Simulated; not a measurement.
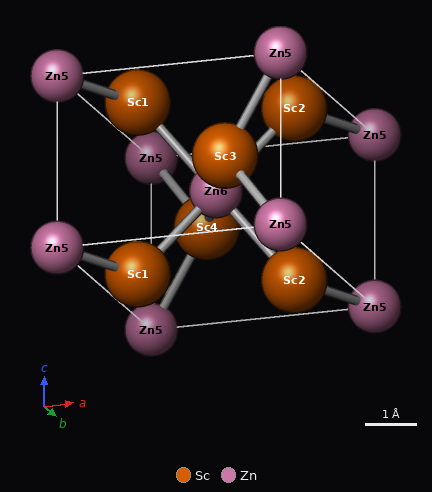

**Figure 1.** The structure as given in the input (ball-and-stick view of the cell of the calculation, seen at an oblique angle; atoms are numbered from 1 in the order of the input). Near neighbours in the crystal (not all of them lie inside the picture): Sc has 1 Sc at 2.34 Å and 3 Zn at 2.36 to 2.38 Å; Zn has 6 Sc at 2.36 to 2.38 Å.

**Run report: Sc$_{2}$Zn, single-point calculation**

System: Sc$_{2}$Zn (6 atoms in the cell).
Method: DFT PBE, scalar-relativistic, plane waves, PAW, no spin polarisation.

The structure was made by swapping elements on the sites of another compound; it need not be a known phase. It belongs to a series of runs on one base structure; here: marcasite type (Pnnm, No. 58). Figures and captions count atoms from 1; the log counts them from 0 in places.

### What the program printed
```
Engine: dft, x86_64-unknown-linux-gnu
Pseudopotentials: kind: paw
Pseudopotential: Sc, paw, valence charge 11, recommended cutoff 420 eV (normal), Sc.paw
Pseudopotential: Zn, paw, valence charge 12, recommended cutoff 420 eV (normal), Zn.paw
Functional definition: PBE
  parameter kappa = 0.804
  parameter beta = 0.06672455060314922
  exchange = pbe_x(kappa = kappa, mu = beta*pi^2/3)
  correlation = pbe_c(beta = beta)
Crystal: 6 atoms, lattice volume = 96.202 Å³
Basis set: ecut = 420 eV, 1875 PW (Γ), exchange–correlation on 64×80×48 points (8 copies of the dense FFT grid, shifted against one another)
Bands: 41, of which v1, the nominal top of the filled ones, is band 34 counted from 1 (33 counted from 0)
Symmetry: 8 space group operations
Space group: Pnnm (ITA 58), of the structure as read, at distance tolerance 4.6e-5 Å
k-points: 36 of 96
Non-local potential: Sc, projectors of the file, l = 0: 3, l = 1: 2, l = 2: 3, l = 3: 1
Non-local potential: Zn, projectors of the file, l = 0: 2, l = 1: 2, l = 2: 3, l = 3: 1
PAW form: soft (Blöchl's): semilocal exchange-correlation on the pseudo side does not see the compensation charge
PAW one-centre angular grid: Sc, 590 points (default); XC on 64 Gauss nodes
PAW one-centre angular grid: Zn, 590 points (default); XC on 64 Gauss nodes
Initial density: superposition of atomic densities (neutral atoms: chi_scale 0, normalization atom), corrected by the library's trained network
Initial wavefunctions: pseudopotential atomic-orbital guess
Functional: x = pbe(κ = 0.804, μ = 0.2195149727645171), c = pbe(β = 0.06672455060314922)
SCF iter   1: F=—  HF=-15174.634546 eV  |F-HF|=—  |Δ(HF+E_count)|=         —  Δρ=6.05e-3  dr2=4.61e-2  ethr=1.77e-3  ⟨swp⟩=5.4  Hψ=5959  notcnv=0
preconditioner: auto → Kerker (q_TF=auto, 2.575 Å⁻¹)  [metal: Δε(μ)=0.005 eV  Ē_g=15.484 eV  σ=0.100 eV  W_gap=0.03  n_scr=32 (ndim 8)  ℏωp=29.3 eV  f_vac=0.000  D(μ)=8.04/eV (n_scr^D=94)]
SCF iter   2: F=—  HF=-15174.628949 eV  |F-HF|=—  |Δ(HF+E_count)|=   5.60e-3  Δρ=3.56e-3  dr2=1.49e-2  ethr=6.78e-5  ⟨swp⟩=1.7  Hψ=1803  notcnv=0
SCF iter   3: F=—  HF=-15174.626585 eV  |F-HF|=—  |Δ(HF+E_count)|=   2.36e-3  Δρ=9.68e-4  dr2=1.51e-3  ethr=2.19e-5  ⟨swp⟩=2.3  Hψ=1963  notcnv=0
SCF iter   4: F=—  HF=-15174.626336 eV  |F-HF|=—  |Δ(HF+E_count)|=   2.49e-4  Δρ=5.97e-4  dr2=1.92e-4  ethr=2.22e-6  ⟨swp⟩=2.0  Hψ=2076  notcnv=0
SCF iter   5: F=—  HF=-15174.626270 eV  |F-HF|=—  |Δ(HF+E_count)|=   6.60e-5  Δρ=2.20e-4  dr2=2.81e-5  ethr=2.82e-7  ⟨swp⟩=2.0  Hψ=1999  notcnv=0
SCF iter   6: F=—  HF=-15174.626269 eV  |F-HF|=—  |Δ(HF+E_count)|=   9.08e-7  Δρ=6.82e-5  dr2=2.82e-6  ethr=4.13e-8  ⟨swp⟩=2.0  Hψ=1904  notcnv=0
SCF iter   7: F=—  HF=-15174.626269 eV  |F-HF|=—  |Δ(HF+E_count)|=   8.97e-8  Δρ=1.87e-5  dr2=2.31e-7  ethr=4.14e-9  ⟨swp⟩=2.1  Hψ=2137  notcnv=0
SCF iter   8: F=-15174.626269 eV  HF=-15174.626269 eV  |F-HF|=7.47e-9  |Δ(HF+E_count)|=   2.01e-8  Δρ=3.79e-6  dr2=1.15e-8  ethr=1.47e-10  ⟨swp⟩=8.1  Hψ=5331  notcnv=0
SCF 1 converged in 8 iterations: F = -15174.626269 eV  dr2 = 1.15e-8
  greatest PAW one-centre occupation: 0.998 electrons in one spin orbital (limit 2), on the Sc atom at site 3 (counted from 0), in its partial waves of l = 0
SCF converged after 8 iterations
Free energy (F): -15174.626269 eV
Harris-Foulkes:  -15174.626269 eV  (|F-HF|=7.47e-9)
Internal energy: -15174.585283 eV  (E = F + TS)
E sigma→0 (E₀):  -15174.605776 eV
Entropy (-TS):   -0.040986 eV (-6.831 meV/atom)
Fermi energy:    13.354131 eV
--- Per-component energies (eV) ---
  E_band       = -338.604536
  E_kinetic    = 1345.843420
  E_local      = -6207.560019  (includes V_loc(G=0)·N_el)
  E_nonlocal   = 1553.325780
  E_hartree    = 2421.921370
  E_xc         = -709.343961
  E_vxc        = -643.794105  (∫ρ·V_xc dr)
  E_paw        = -7462.457361  (= ΣΔE_a)
  E_vpaw       = -1230.267808  (= ΣTr[D̂ρ^β])
  E_aug_tail   = -0.000709  (compensation charges beyond the density's cutoff)
  E_ewald      = -6116.313802
  E_smearing   = -0.040986  (= −TS)
  E_closure    = 0.000000  (closes the sum)
  Σ components = -15174.626269   (vs F -15174.626269, Δ=0.00e0)
--- Forces (eV/Å), atoms counted from 1 ---
  atom   1  Sc    -0.24636775    -0.49169617     0.00000000
  atom   2  Sc     0.24636775     0.49169617     0.00000000
  atom   3  Sc    -0.24636775     0.49169617     0.00000000
  atom   4  Sc     0.24636775    -0.49169617     0.00000000
  atom   5  Zn    -0.00000000    -0.00000000     0.00000000
  atom   6  Zn     0.00000000     0.00000000     0.00000000
  max |Σ_I F_I| component: 5.55e-17 eV/Å
--- Stress (GPa, compression-positive) ---
       43.462475      -0.000000      -0.000000
       -0.000000      45.743355      -0.000000
       -0.000000      -0.000000      38.175535
  P = ⅓ Tr σ = 42.4605 GPa (424.605 kbar)
--- Band table (eV; the first three rows and the last of 36) ---
  k-point 0: bands = ["-35.5528", "-35.4880", "-35.1635", "-35.1507", "-15.1160", "-14.9433", "-14.2109", "-14.1776", "-14.1551", "-14.0820", "-14.0176", "-13.9463", "-13.8782", "-13.8483", "-13.4298", "-13.3969", "4.9636", "5.1126", "5.1234", "5.1333", "5.1449", "5.1889", "5.2486", "5.2565", "5.3046", "5.3209", "5.9993", "9.0552", "10.8905", "11.0024", "12.9793", "13.2541", "13.3593", "13.5719", "14.1849", "14.2135", "14.5432", "14.7788", "14.9173", "15.0972", "15.1892"]
  k-point 1: bands = ["-35.5462", "-35.4901", "-35.1612", "-35.1502", "-15.1008", "-14.9514", "-14.2121", "-14.2012", "-14.1230", "-14.0888", "-14.0638", "-13.9525", "-13.8934", "-13.8667", "-13.4307", "-13.4023", "5.0036", "5.1172", "5.1198", "5.1745", "5.1807", "5.1935", "5.2353", "5.2475", "5.2782", "5.3081", "6.3676", "9.1897", "11.2051", "11.2756", "12.6278", "12.7977", "13.4120", "13.4661", "13.4999", "14.0720", "14.2610", "14.5773", "15.1711", "15.2242", "15.5293"]
  k-point 2: bands = ["-35.5300", "-35.4975", "-35.1561", "-35.1497", "-15.0621", "-14.9761", "-14.2487", "-14.1763", "-14.1616", "-14.1109", "-14.0726", "-13.9762", "-13.9195", "-13.9037", "-13.4311", "-13.4147", "5.0848", "5.1192", "5.1327", "5.1817", "5.2117", "5.2186", "5.2230", "5.2285", "5.2739", "5.3094", "7.3824", "9.3338", "11.8708", "11.8964", "11.9220", "11.9537", "12.8003", "12.8162", "13.5942", "13.6406", "13.8124", "14.6450", "15.0663", "15.3217", "16.1509"]
  k-point 35: bands = ["-35.4943", "-35.4943", "-35.1696", "-35.1696", "-15.0059", "-15.0059", "-14.3203", "-14.3203", "-14.1723", "-14.1723", "-13.9334", "-13.9334", "-13.8859", "-13.8859", "-13.4476", "-13.4476", "5.1377", "5.1377", "5.1776", "5.1776", "5.1821", "5.1821", "5.2251", "5.2251", "5.3444", "5.3444", "8.9568", "8.9568", "11.2872", "11.2872", "11.9519", "11.9519", "12.5369", "12.5369", "13.3515", "13.3515", "14.4288", "14.4288", "15.4520", "15.4520", "16.4433"]
```

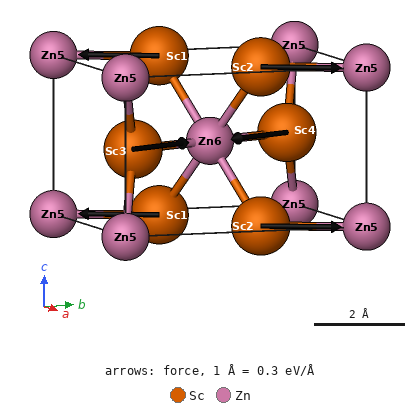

**Figure 2.** Forces on the atoms as black arrows (ball-and-stick view of the cell of the calculation, seen slightly off an axis; atoms are numbered from 1 in the order of the input). The largest act on all 4 Sc atoms (0.55 eV/Å). The geometry is not a stationary point of this energy.

This output came from the following input.

### The input
```yaml
crystal:
  lattice:
    - [4.6944188339, 0.0, 0.0]
    - [0.0, 5.7295019589, 0.0]
    - [0.0, 0.0, 3.5767403004]
  atoms:
    - { symbol: Sc, position: [0.2004, 0.3787, 0.0] }
    - { symbol: Sc, position: [0.7996, 0.6213, 0.0] }
    - { symbol: Sc, position: [0.7004, 0.1213, 0.5] }
    - { symbol: Sc, position: [0.2996, 0.8787, 0.5] }
    - { symbol: Zn, position: [0.0, 0.0, 0.0] }
    - { symbol: Zn, position: [0.5, 0.5, 0.5] }
basis:
  ecutwfc: 420
kpoints:
  mp_grid: { grid: [4, 4, 6] }
hamiltonian:
  xc: pbe
scf:
  occupations: { method: gaussian, width: 0.1 }
  lower_state_search: "off"
output:
  forces: true
  stress: true
  eigenvalues: true
```

Launch command:
```bash
dft run input.yaml --threads 1 --pin off --max-ram 2560MiB --backend cpu --events-out ev --progress --plain --runs-dir out
```

### Summary

| quantity | value |
| --- | --- |
| outcome | converged |
| space group (tolerance 0.01 Å) | Pnnm (58) |
| electrons treated | 68 |
| free energy | −15174.6263 eV |
| Fermi energy | 13.354 eV |
| gap on the k-point mesh | none (metallic) |
| pressure | 42.46 GPa |
| largest force (length of the vector) | 0.550 eV/Å |
| hardware | 1 thread of Intel Xeon @ 2.50GHz (Skylake/Cascade Lake), 192 GiB of memory available, shared host |
| wall time | 15 s |
| peak memory | 0.48 GiB |

### Remarks

The cell is under a pressure of 42 GPa at this level, so it is not at its equilibrium volume.
